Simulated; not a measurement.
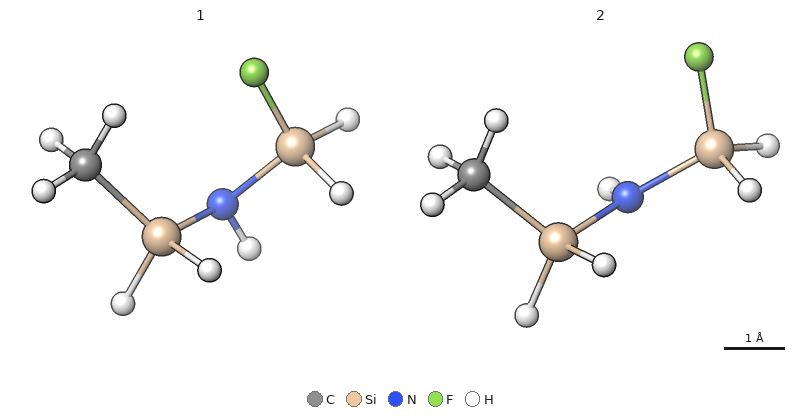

Two geometries of CH8FNSi2 (coarse preliminary run), drawn at one scale. One is the start of a relaxation, the other its converged end. A ball-and-stick model, seen at a tilt.

Computed with RKS PBE-D4/def2-SVP. (force threshold 0.03 eV/Å; at most 200 steps)

Q: Which geometry has the lower energy?

A: Structure 2 is the relaxed one. The start comes from a force field. After 16 geometry steps the energy has fallen by 0.838 eV. The largest force component goes from 3.8 to 0.016 eV/Å. An H atom moves most after the best rigid fit: 1.25 Å. Largest moves by element: H 1.25 Å, F 0.85 Å, Si 0.33 Å, C 0.26 Å, N 0.25 Å. Some distances before and after: Si–Si 2.769 → 3.140 Å, N–Si 1.645 → 1.767 Å, H–Si 1.460 → 1.507 Å, F–Si 1.603 → 1.646 Å. Bond angles that change, for instance: Si–N–Si 111.3° → 127.7°, Si–N–H 107.2° → 115.4°, N–Si–H 103.2° → 108.7°.

Time and hardware: the run behind this (13 atoms in its input) needed 26 s of wall time on 4 threads of Arm Neoverse V1. Launch command: `dft run in.yaml --threads 4 --pin off --events-out ev --progress --plain --max-ram 10444MiB`. The host was shared, and the program was a development build.
